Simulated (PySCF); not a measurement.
Molecule: CH₁₃NSi₅, SMILES CN[SiH]1[SiH2][SiH2][SiH2][SiH2]1.

Vertical TDDFT excitations, CAM-B3LYP/def2-SVPD (IEF-PCM acetone), PySCF, at a PBE0-D3(BJ)/def2-SVP geometry (no frequency check).

### Where does it absorb, and how strongly?

The lowest singlet lies at 5.38 eV (230 nm, f = 0.003); the brightest of the first 6 is S2 at 5.63 eV (220 nm), f = 0.021, mainly HOMO−1 → LUMO (90 %). No singlet lies below 3.1 eV (beyond 400 nm), so at this level no vertical transition falls in the visible.


```tsv
state	E (eV)	λ (nm)	f	main character
S1	5.38	230	0.003	HOMO → LUMO (72 %)
S2	5.63	220	0.021	HOMO−1 → LUMO (90 %)
S3	5.95	208	0.004	HOMO−2 → LUMO (68 %)
S4	6.12	202	0.020	HOMO → LUMO+1 (45 %)
S5	6.22	199	0.004	HOMO−1 → LUMO+1 (56 %)
S6	6.37	195	0.009	HOMO → LUMO+3 (42 %)
```

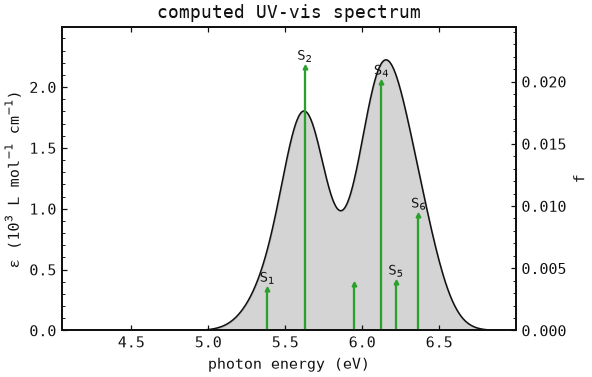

Only the first 6 singlet excitations are included; each is broadened by a Gaussian of 1/e half-width 0.20 eV. Sticks give oscillator strengths (right axis).

Caveats: one conformer of a flexible molecule; core orbitals are frozen in the response.

Timing: the TDDFT CAM-B3LYP/def2-SVPD run behind this (20 atoms in its input) needed 2.7 min (wall time) on one thread of Intel Xeon at 2.5 GHz, with a peak memory of 1.5 GiB. The host was shared with other jobs.
